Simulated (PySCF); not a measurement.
# C5H11FN+: a tour of settings, part 3 of 3

PySCF 2.14.0. Atoms count from 0. The steps go on from the part before.

## Step 5: J couplings: X3LYP/pcSseg-1

The job: settings as JSON, then the geometry in Å.

```
{"job": {"kind": "j", "xc": "X3LYP", "basis": "pcSseg-1", "grid": 4}, "charge": 1, "multiplicity": 1}
C     -1.087060     0.077222     1.181439
N     -0.337960    -0.022195    -0.078216
C     -1.253402    -0.178150    -1.209921
C      0.768156    -1.030414    -0.001018
C      1.801435     0.093499     0.159208
F      2.185518     0.244383     1.453977
C      0.678762     1.069266    -0.220013
H     -1.679770    -0.823913     1.331207
H     -1.754094     0.937411     1.148689
H     -0.399759     0.192969     2.018472
H     -0.695315    -0.251781    -2.141790
H     -1.848525    -1.081634    -1.083498
H     -1.922056     0.679942    -1.266889
H      0.686282    -1.710208     0.846372
H      0.870219    -1.595749    -0.924922
H      2.703229     0.067269    -0.453021
H      0.742239     1.438576    -1.241319
H      0.533341     1.899824     0.469586
```

Level: X3LYP/pcSseg-1 indirect spin-spin coupling, non-relativistic, gas phase.

What it wrote:

```text
coarse grid: 14400 points
cycle   1  E = -351.1457173383  dE =  1.130e+00  |g| = 6.201e-01  |ddm| = 3.519e+00
cycle   2  E = -351.0593714371  dE =  8.635e-02  |g| = 9.771e-01  |ddm| = 1.100e+00
cycle   3  E = -351.2164539012  dE = -1.571e-01  |g| = 5.157e-02  |ddm| = 6.209e-01
cycle   4  E = -351.2168342773  dE = -3.804e-04  |g| = 2.689e-02  |ddm| = 4.822e-02
cycle   5  E = -351.2169864247  dE = -1.521e-04  |g| = 7.023e-03  |ddm| = 2.171e-02
cycle   6  E = -351.2169944517  dE = -8.027e-06  |g| = 2.266e-03  |ddm| = 4.568e-03
final grid: 372544 points
cycle   7  E = -351.2753672401  dE = -4.417e-05  |g| = 9.049e-03  |ddm| = 2.888e-02
cycle   8  E = -351.2753536402  dE =  1.360e-05  |g| = 1.287e-02  |ddm| = 1.252e-02
cycle   9  E = -351.2753830659  dE = -2.943e-05  |g| = 1.106e-03  |ddm| = 7.381e-03
cycle  10  E = -351.2753832948  dE = -2.289e-07  |g| = 1.885e-04  |ddm| = 8.483e-04
cycle  11  E = -351.2753833019  dE = -7.117e-09  |g| = 3.257e-05  |ddm| = 1.575e-04
cycle  12  E = -351.2753833021  dE = -1.762e-10  |g| = 1.629e-05  |ddm| = 3.608e-05
converged SCF energy = -351.2753833021

Indirect spin-spin couplings (Hz)
  i      j    bonds     total        FC       PSO       DSO        SD
  0 C    1 N    1    -12.254   -11.355     0.048    -0.120    -0.827
  0 C    2 C    2      0.063     0.288    -0.224    -0.000         -
  0 C    3 C    2     -0.956    -0.807    -0.166     0.016         -
  0 C    4 C    3      0.231     0.256    -0.007    -0.018         -
  0 C    5 F    4      0.988     1.512    -0.438     0.022    -0.107
  0 C    6 C    2     -0.961    -0.812    -0.165     0.016         -
  0 C    7 H    1    154.952   153.681     0.478     0.792         -
  0 C    8 H    1    154.985   153.715     0.478     0.792         -
  0 C    9 H    1    157.073   155.862     0.364     0.848         -
  0 C   10 H    3      6.670     6.768     0.427    -0.525         -
  0 C   11 H    3      1.917     1.937    -0.052     0.032         -
  0 C   12 H    3      1.914     1.935    -0.052     0.031         -
  0 C   13 H    3      4.703     4.641    -0.157     0.219         -
  0 C   14 H    3      3.362     3.446     0.355    -0.439         -
  0 C   15 H    4      0.270     0.339     0.391    -0.460         -
  0 C   16 H    3      3.366     3.450     0.355    -0.439         -
  0 C   17 H    3      4.707     4.645    -0.157     0.219         -
  1 N    2 C    1    -12.927   -12.075     0.081    -0.118    -0.815
  1 N    3 C    1    -12.654   -10.397    -0.999    -0.131    -1.127
  1 N    4 C    2      0.443     0.312     0.115    -0.047     0.062
  1 N    5 F    3      1.179     0.735     0.235     0.025     0.184
  1 N    6 C    1    -12.677   -10.422    -0.997    -0.131    -1.126
  1 N    7 H    2      0.377     0.450    -0.051    -0.019    -0.003
  1 N    8 H    2      0.377     0.450    -0.052    -0.019    -0.003
  1 N    9 H    2      0.289     0.343    -0.027    -0.030     0.002
  1 N   10 H    2      0.054     0.112    -0.041    -0.013    -0.004
  1 N   11 H    2      0.459     0.530    -0.052    -0.015    -0.004
  1 N   12 H    2      0.457     0.527    -0.052    -0.015    -0.004
  1 N   13 H    2      0.133     0.345    -0.182    -0.012    -0.019
  1 N   14 H    2     -0.035     0.196    -0.199    -0.015    -0.016
  1 N   15 H    3     -5.095    -5.181    -0.096     0.148     0.034
  1 N   16 H    2     -0.040     0.191    -0.199    -0.015    -0.016
  1 N   17 H    2      0.127     0.340    -0.182    -0.011    -0.019
  2 C    3 C    2     -0.430    -0.235    -0.199     0.004         -
  2 C    4 C    3      3.374     3.422     0.007    -0.055         -
  2 C    5 F    4      3.625     3.615     0.382    -0.338    -0.034
  2 C    6 C    2     -0.429    -0.235    -0.199     0.004         -
  2 C    7 H    3      1.973     1.985    -0.038     0.025         -
  2 C    8 H    3      1.968     1.981    -0.038     0.025         -
  2 C    9 H    3      7.191     7.278     0.430    -0.517         -
  2 C   10 H    1    153.395   152.098     0.517     0.780         -
  2 C   11 H    1    154.231   152.949     0.520     0.761         -
  2 C   12 H    1    154.277   152.996     0.520     0.761         -
  2 C   13 H    3      0.924     1.001     0.233    -0.310         -
  2 C   14 H    3      4.061     4.017    -0.135     0.178         -
  2 C   15 H    4      0.643     0.699     0.215    -0.271         -
  2 C   16 H    3      4.072     4.029    -0.135     0.178         -
  2 C   17 H    3      0.921     0.998     0.233    -0.310         -
  3 C    4 C    1     48.302    47.927     0.075     0.300         -
  3 C    5 F    2     30.997    25.553     3.148     0.017     2.279
  3 C    6 C    2     -6.835    -6.655    -0.250     0.070         -
  3 C    7 H    3      2.491     2.495    -0.036     0.032         -
  3 C    8 H    3      7.230     7.299     0.413    -0.482         -
  3 C    9 H    3      1.875     1.887    -0.168     0.156         -
  3 C   10 H    3      1.844     1.809    -0.067     0.102         -
  3 C   11 H    3      1.866     1.888    -0.043     0.021         -
  3 C   12 H    3      7.574     7.647     0.405    -0.477         -
  3 C   13 H    1    171.988   171.062    -0.124     1.051         -
  3 C   14 H    1    164.151   163.099     0.036     1.016         -
  3 C   15 H    2      1.279     1.320     0.095    -0.136         -
  3 C   16 H    3      0.844     0.997     0.076    -0.229         -
  3 C   17 H    3      2.774     2.955     0.268    -0.450         -
  4 C    5 F    1   -223.362  -255.236    13.852     0.931    17.091
  4 C    6 C    1     48.318    47.943     0.075     0.300         -
  4 C    7 H    4     -0.341    -0.265     0.228    -0.305         -
  4 C    8 H    4     -0.341    -0.264     0.228    -0.304         -
  4 C    9 H    4     -0.241    -0.234    -0.167     0.160         -
  4 C   13 H    2     -4.296    -4.469     0.204    -0.031         -
  4 C   14 H    2     -0.177    -0.330     0.131     0.022         -
  4 C   15 H    1    186.093   185.357    -0.497     1.233         -
  4 C   16 H    2     -0.200    -0.353     0.130     0.023         -
  4 C   17 H    2     -4.311    -4.484     0.203    -0.030         -
  5 F    6 C    2     30.957    25.506     3.151     0.017     2.283
  5 F    9 H    5      0.807     0.945    -1.725     1.547     0.039
  5 F   11 H    5      0.410     0.439     1.197    -1.184    -0.042
  5 F   12 H    5      0.407     0.436     1.196    -1.183    -0.042
  5 F   13 H    3     14.408    13.397     0.883     0.421    -0.293
  5 F   14 H    3     18.359    18.976     1.357    -1.756    -0.218
  5 F   15 H    2     48.391    46.249     6.663    -1.045    -3.475
  5 F   16 H    3     18.355    18.973     1.355    -1.756    -0.218
  5 F   17 H    3     14.397    13.385     0.885     0.420    -0.293
  6 C    7 H    3      7.239     7.308     0.414    -0.483         -
  6 C    8 H    3      2.495     2.499    -0.036     0.032         -
  6 C    9 H    3      1.872     1.884    -0.168     0.155         -
  6 C   10 H    3      1.843     1.808    -0.068     0.103         -
  6 C   11 H    3      7.581     7.653     0.405    -0.477         -
  6 C   12 H    3      1.876     1.898    -0.044     0.022         -
  6 C   13 H    3      2.768     2.949     0.268    -0.450         -
  6 C   14 H    3      0.846     0.999     0.076    -0.229         -
  6 C   15 H    2      1.307     1.348     0.096    -0.137         -
  6 C   16 H    1    164.169   163.115     0.037     1.017         -
  6 C   17 H    1    171.969   171.041    -0.123     1.051         -
  7 H    8 H    2    -12.726   -12.542     2.170    -2.355         -
  7 H    9 H    2    -12.860   -12.698     2.039    -2.201         -
  7 H   12 H    4     -0.309    -0.165     0.437    -0.581         -
  7 H   14 H    4     -0.367    -0.202     0.752    -0.916         -
  7 H   15 H    5     -0.238     0.025     1.456    -1.719         -
  7 H   16 H    4      1.562     1.847     1.752    -2.036         -
  7 H   17 H    4      0.414     0.648     1.443    -1.677         -
  8 H    9 H    2    -12.856   -12.694     2.039    -2.201         -
  8 H   11 H    4     -0.309    -0.165     0.436    -0.579         -
  8 H   13 H    4      0.415     0.649     1.442    -1.676         -
  8 H   14 H    4      1.560     1.844     1.752    -2.036         -
  8 H   15 H    5     -0.238     0.026     1.456    -1.720         -
  8 H   16 H    4     -0.367    -0.202     0.754    -0.919         -
  9 H   10 H    4      3.475     3.759     1.792    -2.077         -
  9 H   11 H    4     -0.155     0.103     1.392    -1.650         -
  9 H   12 H    4     -0.155     0.102     1.392    -1.650         -
  9 H   14 H    4     -0.202     0.085     1.525    -1.811         -
  9 H   15 H    5     -0.177     0.095     1.309    -1.581         -
  9 H   16 H    4     -0.204     0.083     1.526    -1.813         -
 10 H   11 H    2    -12.749   -12.550     2.180    -2.379         -
 10 H   12 H    2    -12.755   -12.556     2.179    -2.378         -
 10 H   13 H    4     -0.342    -0.112     1.235    -1.464         -
 10 H   17 H    4     -0.341    -0.112     1.235    -1.465         -
 11 H   12 H    2    -13.187   -12.991     2.223    -2.419         -
 11 H   13 H    4     -0.174    -0.105     0.115    -0.184         -
 11 H   14 H    4     -0.164    -0.205    -0.473     0.514         -
 11 H   16 H    4      0.189     0.423     1.410    -1.645         -
 11 H   17 H    4      0.170     0.440     1.608    -1.878         -
 12 H   13 H    4      0.169     0.440     1.608    -1.878         -
 12 H   14 H    4      0.180     0.415     1.410    -1.644         -
 12 H   16 H    4     -0.162    -0.203    -0.474     0.515         -
 12 H   17 H    4     -0.172    -0.104     0.113    -0.182         -
 13 H   14 H    2    -13.387   -13.298     1.940    -2.028         -
 13 H   15 H    3      0.798     1.058     1.600    -1.860         -
 13 H   16 H    4     -1.162    -0.767     2.023    -2.418         -
 13 H   17 H    4      3.668     3.960     1.438    -1.730         -
 14 H   15 H    3      3.700     3.628    -0.092     0.164         -
 14 H   16 H    4      0.843     0.961     0.224    -0.342         -
 14 H   17 H    4     -1.163    -0.768     2.024    -2.418         -
 15 H   16 H    3      3.700     3.628    -0.092     0.165         -
 15 H   17 H    3      0.798     1.058     1.601    -1.862         -
 16 H   17 H    2    -13.394   -13.306     1.941    -2.029         -
```

Run time: 2.9 min. Hardware: 1 thread of Intel Xeon at 2.50GHz, shared host; peak memory 0.84 GiB.

This basis has no tight s functions, so the Fermi-contact terms are rough.

This run: J(C4,F5) -223.4 Hz, J(C4,H15) 186.1 Hz, J(C3,H13) 172.0 Hz (means over like pairs).

## Step 6: Excited states and response: PBE0/pcSseg-0

Same as in step 5 but for these lines:

```diff
@@ -1,2 +1,2 @@
-{"job": {"kind": "j", "xc": "X3LYP", "basis": "pcSseg-1", "grid": 4}, "charge": 1, "multiplicity": 1}
+{"job": {"kind": "uv", "xc": "PBE0", "basis": "pcSseg-0", "nstates": 6, "ntriplets": 0, "tda": true}, "charge": 1, "multiplicity": 1}
 C     -1.087060     0.077222     1.181439
```

Method: TDA PBE0/pcSseg-0, vertical, gas phase, core orbitals frozen in the response.

What it wrote:

```text
coarse grid: 14400 points
cycle   1  E = -350.2341130998  dE =  1.168e+00  |g| = 5.916e-01  |ddm| = 3.961e+00
cycle   2  E = -350.1641845223  dE =  6.993e-02  |g| = 9.074e-01  |ddm| = 1.924e+00
cycle   3  E = -350.3121925037  dE = -1.480e-01  |g| = 2.851e-02  |ddm| = 9.531e-01
cycle   4  E = -350.3123403594  dE = -1.479e-04  |g| = 1.835e-02  |ddm| = 5.973e-02
cycle   5  E = -350.3124039459  dE = -6.359e-05  |g| = 2.997e-03  |ddm| = 2.203e-02
cycle   6  E = -350.3124051243  dE = -1.178e-06  |g| = 1.368e-03  |ddm| = 3.658e-03
final grid: 137728 points
cycle   7  E = -350.2640787178  dE = -3.086e-05  |g| = 6.860e-03  |ddm| = 3.948e-02
cycle   8  E = -350.2640770074  dE =  1.710e-06  |g| = 7.652e-03  |ddm| = 1.355e-02
cycle   9  E = -350.2640901409  dE = -1.313e-05  |g| = 9.707e-04  |ddm| = 6.912e-03
cycle  10  E = -350.2640902983  dE = -1.574e-07  |g| = 1.195e-04  |ddm| = 1.037e-03
cycle  11  E = -350.2640903012  dE = -2.846e-09  |g| = 3.895e-05  |ddm| = 2.211e-04
cycle  12  E = -350.2640903015  dE = -3.456e-10  |g| = 1.040e-05  |ddm| = 5.733e-05
converged SCF energy = -350.2640903015

Static polarisability (au): isotropic 48.343, principal 46.623 47.126 51.282

Singlet excitations
state   eV       nm        f      main configurations
  1   9.1987    134.8   0.03338   H->L 0.91
  2   9.5368    130.0   0.00564   H-1->L 0.80, H-1->L+1 0.17
  3   9.7150    127.6   0.00089   H->L+1 0.92
  4   9.9552    124.5   0.01842   H-1->L+1 0.79, H-1->L 0.17
  5  10.6152    116.8   0.00489   H->L+2 0.74, H-1->L+3 0.15
  6  10.6229    116.7   0.01476   H->L+3 0.95
```

Run time: 34 s. Hardware: 1 thread of Intel Xeon at 2.50GHz, shared host.

Frontier orbitals and where they lie:

| orbital | eV | atoms |
| --- | --- | --- |
| HOMO−3 | -16.20 | C0 16 %, C2 12 %, C3 10 % |
| HOMO−2 | -16.00 | N1 17 %, C2 16 %, C6 11 % |
| HOMO−1 | -14.31 | F5 57 %, H15 12 %, C4 12 % |
| HOMO | -14.16 | F5 50 %, C3 16 %, C6 16 % |
| LUMO | -3.47 | N1 22 %, C3 16 %, C6 16 % |
| LUMO+1 | -2.93 | C4 15 %, H16 14 %, H14 14 % |
| LUMO+2 | -2.17 | C3 18 %, C6 16 %, H13 12 % |

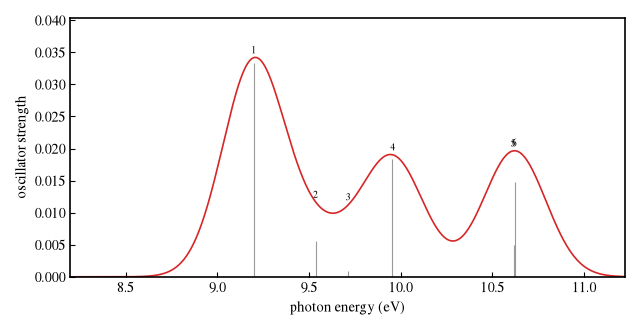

Absorption spectrum from the 6 singlet states computed; above the last one it falls off for lack of states. Lines are broadened to a width of 0.40 eV (Gaussian).

Further results of this job:

```csv
property,computed
polarisability (Å³),7.16
HOMO–LUMO gap (eV),10.69
−ε(HOMO) (eV),14.16
```

## Step 7: Comparing the runs: spin-spin couplings

Couplings (Hz), each a mean over the pairs like the one named, with basis size and wall time:

```csv
run,C4–F5,C4–H15,C3–H13,C3–H14,C0–H7,C2–H10,C3–C4,functions,time
LC-wPBE/pcSseg-0,-345.7,183.6,159.5,151.6,145.3,144.9,67.9,85,2.2 min
PBE0/6-31++G**,-199.2,186.3,175.5,168.5,159.2,157.6,53.0,192,3.6 min
PBE0/IGLO-II,-288.5,169.4,146.3,140.3,133.4,132.3,31.5,220,3.2 min
X3LYP/pcSseg-1,-223.4,186.1,172.0,164.2,155.7,154.0,48.3,174,2.9 min
```

## Step 8: What came out

The summary covers parts 1 to 3.

| quantity | value |
| --- | --- |
| largest coupling of the table (LC-wPBE/pcSseg-0) | 1J(C,F) C4–F5, -345.7 Hz |
| lowest singlet (PBE0/pcSseg-0) | 9.20 eV (135 nm), f = 0.033 |
| range of J(C4,F5), mean over like pairs | -345.7 to -199.2 Hz |

In words: Single values in the summary come from the first run of each kind that ended normally (LC-wPBE/pcSseg-0; PBE0/pcSseg-0), which need not be the best level. Of the pairs tabulated at LC-wPBE/pcSseg-0, C4–F5 couples most strongly (-345.7 Hz; Fermi contact -391.1 Hz). Couplings across rotatable bonds belong to this one conformer; where others are populated, the observed values are averages. The lowest singlet, at 9.20 eV, is HOMO→LUMO 0.91 and is weak. The basis of PBE0/pcSseg-0 has no diffuse functions, so Rydberg states are missing and the high states are unreliable. The coupling C4–F5, as a mean over pairs of its kind, runs from -345.7 Hz (LC-wPBE/pcSseg-0) to -199.2 Hz (PBE0/6-31++G**). Couplings from bases without tight functions are rough.
